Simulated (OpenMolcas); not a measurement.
**GaBr: excited-state calculation (part 1 of 3)**

GaBr, SMILES [Ga][Br], computed with MC-PDFT (tLSDA)/6-31G (OpenMolcas 26.06).

The geometry comes from this level: PBE0-D4/def2-TZVP.

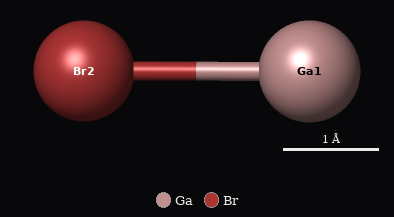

*The structure (ball-and-stick view, seen on its broad side; atoms are numbered from 1 in the order of the input). Sticks mark near contacts.*

Bond lengths as drawn: Br–Ga 2.37 Å.

Input
```
* BrGa MC-PDFT

&GATEWAY
 Coord
 2
 angstrom
 Ga       0.000000       0.000000       0.013830
 Br       0.000000       0.000000       2.388120
 Basis = 6-31G
 Group = NoSym
 RICD

&SEWARD

&RASSCF
 FileOrb = $CurrDir/step2.RasOrb
 Spin = 1
 Nactel = 4 0 0
 Inactive = 31
 Ras2 = 4
 CIRoot = 5 5 1
 OrbListing = Few
 OrbAppear = Compact
 XMSI

&MCPDFT
 KSDFT = T:LSDA
 MSPDFT
 Lambda = 0.25
```

Hardware: 1 thread of Arm Neoverse V2, 24 GiB of memory available, shared host.

Launch command:
```bash
export MOLCAS_MEM=1860
pymolcas step10.input > step10.log
```

Log
```
--- Start Module: gateway ---

                                              &GATEWAY

                       available to each process: 1.9 GB of memory, 1 thread

++    Symmetry information:
      ---------------------

                    Character Table for C1

                             E
                    a        1  x, y, xy, Rz, z, xz, Ry, yz, Rx, I
--

++    Basis set information:
      ----------------------

      Basis set label: GA.6-31G.........

      Electronic valence basis set:
      ------------------
      Associated Effective Charge  31.000000 au
      Associated Actual Charge     31.000000 au
      Nuclear Model: Point charge

      Shell  nPrim  nBasis  Cartesian Spherical Contaminant
         s      22       5        X
         p      16       4        X
         d       4       2        X

      Basis set label: BR.6-31G.........

      Electronic valence basis set:
      ------------------
      Associated Effective Charge  35.000000 au
      Associated Actual Charge     35.000000 au
      Nuclear Model: Point charge

      Shell  nPrim  nBasis  Cartesian Spherical Contaminant
         s      22       5        X
         p      16       4        X
         d       4       2        X
--

++    Molecular structure info:
      -------------------------

                    ************************************************
                    **** Cartesian Coordinates / bohr, angstrom ****
                    ************************************************

     Center  Label                x              y              z                     x              y              z
        1      GA1              0.000000       0.000000       0.026135              0.000000       0.000000       0.013830
        2      BR2              0.000000       0.000000       4.512893              0.000000       0.000000       2.388120
--

            Nuclear Potential Energy            241.82272319 au

--- Stop Module: gateway /rc=_RC_ALL_IS_WELL_ ---
--- Module gateway spent 2 seconds ---

--- Start Module: seward ---

                                              &SEWARD

                       available to each process: 1.9 GB of memory, 1 thread

               SEWARD will generate:
                  Multipole Moment integrals up to order  2
                  Kinetic Energy integrals
                  Nuclear Attraction integrals (point charge)
                  One-Electron Hamiltonian integrals
                  Velocity integrals
                  Orbital angular momentum around (  0.0000   0.0000   2.4211 )
                  Velocity quadrupole around (  0.0000   0.0000   2.4211 )
                  RI decomposed two-electron repulsion integrals stored Cholesky style
                   - acCD auxiliary basis
                   - CD Threshold:   1.00E-04

                   Integrals are discarded if absolute value <: 1.00E-14
                   Integral cutoff threshold is set to       <: 1.00E-16

            Nuclear Potential Energy            241.82272319 au

      Basis set specifications :
      Symmetry species         a
      Basis functions           58

--- Stop Module: seward /rc=_RC_ALL_IS_WELL_ ---

--- Start Module: rasscf ---

                                              &RASSCF

                       available to each process: 1.9 GB of memory, 1 thread

      Header of the ONEINT file:
      --------------------------

      OrdInt status: non-squared

      Cartesian coordinates in angstrom:
      -----------------------------------------------------
      No.  Label        X            Y            Z
      -----------------------------------------------------
       1   GA1        0.00000000   0.00000000   0.01383000
       2   BR2        0.00000000   0.00000000   2.38812000
      -----------------------------------------------------
      Nuclear repulsion energy =  241.82272319

++    Wave function specifications:
      -----------------------------

      Number of closed shell electrons          62
      Number of electrons in active shells       4
      Max number of holes in RAS1 space          0
      Max nr of electrons in RAS3 space          0
      Number of inactive orbitals               31
      Number of active orbitals                  4
      Number of secondary orbitals              23
      Spin quantum number                      0.0
      State symmetry                             1
--

++    Orbital specifications:
      -----------------------

      Symmetry species                           1
                                                 a
      Frozen orbitals                            0
      Inactive orbitals                         31
      Active orbitals                            4
      RAS1 orbitals                              0
      RAS2 orbitals                              4
      RAS3 orbitals                              0
      Secondary orbitals                        23
      Deleted orbitals                           0
      Number of basis functions                 58
--

++    CI expansion specifications:
      ----------------------------

      Number of CSFs                            20
      Number of spin combinations               21
      Number of determinants                    36
      Number of root(s) required                 5
      Root chosen for geometry opt.              5
      CI roots used                              1     2     3     4     5
      weights                                0.200 0.200 0.200 0.200 0.200
      highest root included in the CI            5
      max. size of the explicit Hamiltonian     20
--

++    Optimization specifications:
      ----------------------------

      RASSCF algorithm: LK RI/DF
      Maximum number of macro iterations       200
      Maximum number of SX iterations          100
      Threshold for RASSCF energy            1.000E-08
      Threshold for max MO rotation          1.000E-01
      Threshold for max BLB element          1.000E-04
      Level shift parameter                  5.000E-01
      Make Quasi-Newton update
--

      The MO-coefficients are taken from the file:
      step2.RasOrb
      Title: RASSCF average (pseudo-natural) orbitals

      Total molecular charge    0.00

      ************************************************************************************************************************
      *                                            Wave function control section                                             *
      ************************************************************************************************************************

                                         RASSCF iterations: Energy and convergence statistics
                                         ----------------------------------------------------

          iter iter root      energy       change     param      element    value   shift minimum  type update hh:mm:ss
 Nr of preliminary CI iterations:   1
      Total energies have been shifted. Add                -4000.00 au
        1   1    3    0  -494.89151393    0.00E+00  -3.75E-06   29  51 1 -4.32E-06   0.34   0.00    SX    NO    0:00:00
        2   1    3    0  -494.89151393   -4.55E-11   2.63E-06   20  52 1  1.52E-06   0.34   0.00    SX    NO    0:00:00
        3   1    2    0  -494.89151393   -1.73E-11   1.85E-06   31  34 1 -8.86E-07   0.34   0.00    SX    NO    0:00:00
        4   1    2    0  -494.89151393   -1.64E-11   1.42E-06   31  34 1 -5.45E-07   0.34   0.00    SX    NO    0:00:00
      Convergence after  4 iterations
        5   1    2    0  -494.89151393   -2.73E-12   1.42E-06   31  34 1 -3.49E-07   0.34   0.00    SX    NO    0:00:00

 =======================================================================

           Do_Rotate.txt is found in scratch directory.
           Following properties are for XMS intermediate states.

 =======================================================================

      ************************************************************************************************************************
                                                      Wave function printout:
                       occupation of active orbitals, and spin coupling of open shells (u,d: Spin up or down)
      ************************************************************************************************************************

      Note: transformation to natural orbitals
      has been made, which may change the order of the CSFs.

      printout of CI-coefficients larger than  0.05 for root  1
      energy=   -4495.015177
      conf/sym  1111     Coeff  Weight
             1  2200   0.99667 0.99335

      printout of CI-coefficients larger than  0.05 for root  2
      energy=   -4494.874241
      conf/sym  1111     Coeff  Weight
             2  2ud0   0.99858 0.99717
            15  uudd  -0.05061 0.00256

      printout of CI-coefficients larger than  0.05 for root  3
      energy=   -4494.874067
      conf/sym  1111     Coeff  Weight
             3  2u0d   0.99991 0.99983

      printout of CI-coefficients larger than  0.05 for root  4
      energy=   -4494.852725
      conf/sym  1111     Coeff  Weight
             4  u2d0  -0.99932 0.99863

      printout of CI-coefficients larger than  0.05 for root  5
      energy=   -4494.841360
      conf/sym  1111     Coeff  Weight
             5  u20d  -0.99757 0.99514

      Natural orbitals and occupation numbers for root  1
      sym 1:   1.999798   1.991523   0.004377   0.004302

      Natural orbitals and occupation numbers for root  2
      sym 1:   1.999565   1.000000   1.000000   0.000435

      Natural orbitals and occupation numbers for root  3
      sym 1:   1.999968   1.000000   0.000061   0.999971

      Natural orbitals and occupation numbers for root  4
      sym 1:   1.000047   1.998509   1.000000   0.001444

      Natural orbitals and occupation numbers for root  5
      sym 1:   1.124910   1.998133   0.001868   0.875088

      ************************************************************************************************************************
      *                                                    Final results                                                     *
      ************************************************************************************************************************

++    Final optimization conditions:
      ------------------------------

      Average CI energy                           -4494.89151393
      RASSCF energy for state  5                  -4494.84135955
      Super-CI energy                                -0.00000000
      RASSCF energy change                           -0.00000000
      Max change in MO coefficients               1.631E-06
      Max non-diagonal density matrix element     1.424E-06
      Maximum BLB matrix element                 -3.494E-07
      (orbital pair  31,  34 in symmetry   1)
      Norm of electronic gradient            1.129E-01
--

      Final state energy(ies):
      ------------------------

::    RASSCF root number  1 Total energy:  -4495.01517747
::    RASSCF root number  2 Total energy:  -4494.87424105
::    RASSCF root number  3 Total energy:  -4494.87406705
::    RASSCF root number  4 Total energy:  -4494.85272455
::    RASSCF root number  5 Total energy:  -4494.84135955

++    Molecular orbitals:
      -------------------

      Pseudonatural active orbitals and approximate occupation numbers

      MOLECULAR ORBITALS FOR SYMMETRY SPECIES 1: a

      INDEX  ENERGY  OCCUPATION COEFFICIENTS ...
          1 -490.0377    2.0000
                30 BR2    1s     ( 0.9951)
          2 -378.7905    2.0000
                 1 GA1    1s     ( 0.9960)
          3  -65.1990    2.0000
                30 BR2    1s     ( 0.3132)  31 BR2    2s     ( 1.0348)
          4  -58.5599    2.0000
                43 BR2    2pz    ( 0.9958)
          5  -58.5597    2.0000
                35 BR2    2px    ( 0.9954)
          6  -58.5586    2.0000
                39 BR2    2py    ( 0.9954)
          7  -48.1626    2.0000
                 1 GA1    1s     ( 0.3097)   2 GA1    2s     ( 1.0360)
          8  -42.4925    2.0000
                14 GA1    2pz    ( 0.9964)
          9  -42.4919    2.0000
                 6 GA1    2px    (-0.9960)
         10  -42.4919    2.0000
                10 GA1    2py    ( 0.9960)
         11   -9.8708    2.0000
                30 BR2    1s     (-0.1242)  31 BR2    2s     (-0.4788)  32 BR2    3s     ( 1.0960)
         12   -7.4822    2.0000
                43 BR2    2pz    (-0.4099)  44 BR2    3pz    ( 1.0733)
         13   -7.4798    2.0000
                35 BR2    2px    (-0.4097)  36 BR2    3px    ( 1.0730)
         14   -7.4751    2.0000
                39 BR2    2py    ( 0.4099)  40 BR2    3py    (-1.0735)
         15   -6.3841    2.0000
                 1 GA1    1s     (-0.1177)   2 GA1    2s     (-0.4613)   3 GA1    3s     ( 1.0880)
         16   -4.4765    2.0000
                14 GA1    2pz    (-0.3867)  15 GA1    3pz    ( 1.0668)
         17   -4.4732    2.0000
                 6 GA1    2px    (-0.3866)   7 GA1    3px    ( 1.0667)
         18   -4.4729    2.0000
                10 GA1    2py    (-0.3866)  11 GA1    3py    ( 1.0667)
         19   -3.2010    2.0000
                47 BR2    0320000(-0.3465)  48 BR2    *200   (-0.1872)  57 BR2    0300002( 0.3960)  58 BR2    *002   ( 0.2136)
```

Run time: the OpenMolcas run behind this (2 atoms in its input) needed 5.7 s on one thread of Arm Neoverse V2. The machine was shared with other jobs.
